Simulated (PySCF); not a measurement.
C₆H₇N₃O (SMILES O=Cc1cn(C2CC2)nn1)

```xyz
17

O     4.1343    0.0632   -0.9850
C     3.5012   -0.6086   -0.2094
C     2.0738   -0.4844    0.0243
C     1.1462    0.3875   -0.5386
N    -0.0192    0.0522    0.0365
C    -1.3016    0.6199   -0.1756
C    -2.2260    0.7447    1.0021
C    -2.4999   -0.2770   -0.0543
N     0.1724   -0.9559    0.8958
N     1.4002   -1.2773    0.8952
H     3.9685   -1.3995    0.4045
H     1.2565    1.1674   -1.2613
H    -1.2843    1.3965   -0.9292
H    -2.8523    1.6209    1.0608
H    -1.8524    0.3928    1.9509
H    -2.3049   -1.3090    0.1914
H    -3.3195   -0.1213   -0.7380
```

Geometry: GFN2-xTB.

The calculation used PySCF, PBE0/pcSseg-1, SCF density, gas phase, non-relativistic.

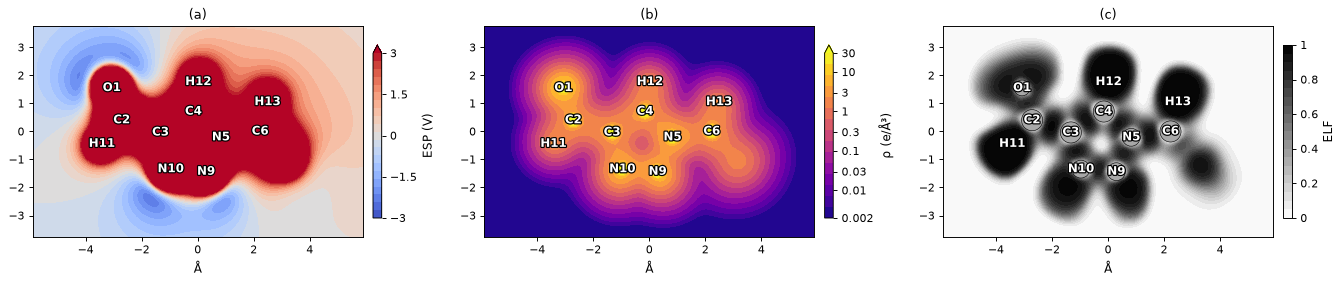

Figure 1. (a) electrostatic potential; (b) total electron density; (c) electron localisation function on the plane of atoms C2, C3 and N10. Grey discs cover the atomic cores in the ELF map.

> What does the map show?

The plane passes through O, C, N and H nuclei.
C–O (1.21 Å): the density is about 3.3 e/Å³ at the midpoint; the ELF peaks at about 0.85 between the atoms; a multiple bond.
N–N (1.27 Å): ρ is about 3 e/Å³ halfway; the ELF peaks at about 0.90 between the atoms; localised, covalent bonding.
C–N (1.34 Å): ρ is about 2.4 e/Å³ halfway; the ELF peaks at about 0.90 between the atoms: a covalent bond.
C–C (1.39 Å): ρ is about 2.1 e/Å³ halfway; the ELF peaks at about 0.95 between the atoms: localised, covalent bonding.
C–H (1.07 Å): the density is about 2.1 e/Å³ at the midpoint; the ELF climbs to about 1 towards the hydrogen, as it does in any bond to H; a covalent bond by its length.
The ELF also peaks beside N9, N10 and O1, away from the bonds: lone-pair regions.
In this plane, outside the dense part of the molecule, the potential is most negative (−2.4 V) near N10.

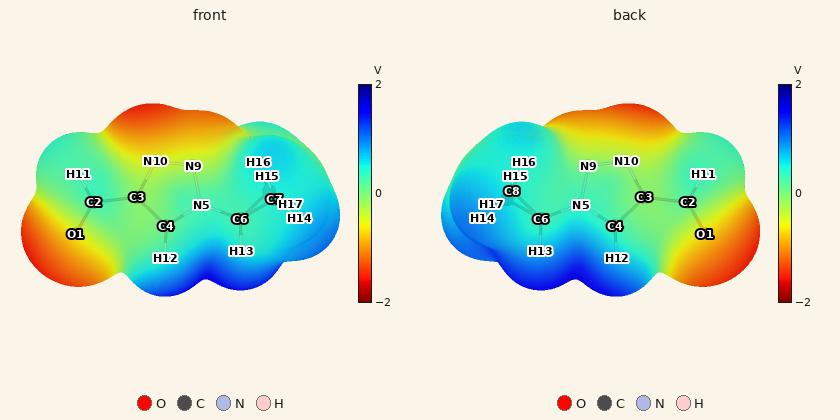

Figure 2. The molecular electrostatic potential painted on the density surface at 0.001 e/bohr³, seen from the front and from behind; red is negative and blue positive.

> Which sites attract a positive test charge, and which a negative one?

A positive charge is drawn to the negative regions and a negative charge to the positive ones. The most negative region (about −1.6 V) lies over O1 and N10, the most positive (about +1.6 V) over H12 and H13.

Time and hardware: the PBE0/pcSseg-1 NMR shielding run behind this (17 atoms in its input) took 48 s (wall time) on one thread of Arm Neoverse V1, with a peak memory of 0.93 GiB. The host was shared with other jobs, which can slow a run.
